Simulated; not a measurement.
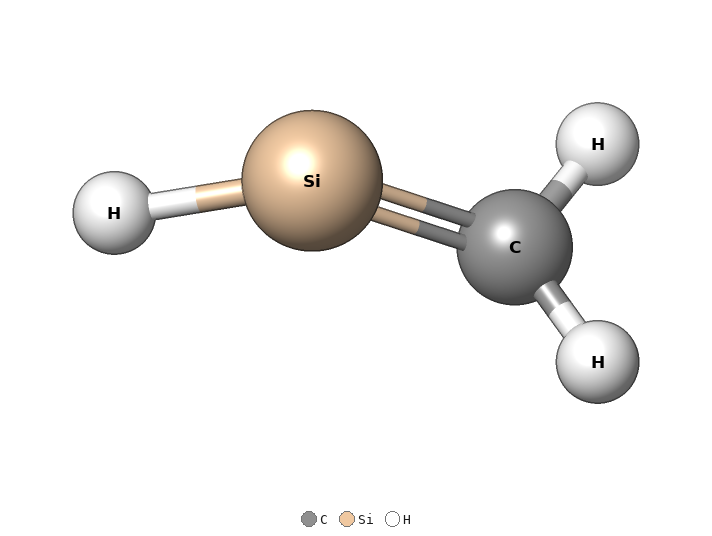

State: charge +1, singlet. Computed geometry: PBE0-D4/def2-TZVP optimisation. No frequency run is at hand to confirm it as a minimum. Method: RKS PBE0-D4/def2-TZVPP.

Give the LUMO energy (Kohn–Sham orbital) at this level.

−9.63 eV.

Give the HOMO energy (Kohn–Sham orbital) at this level.

−13.95 eV.

Time and hardware: the PBE0-D4/def2-TZVPP run behind this (5 atoms in its input) took 0.65 s (wall time) on 2 threads of Intel Xeon at 2.6 GHz. The host was shared with other jobs. The program was a development build.
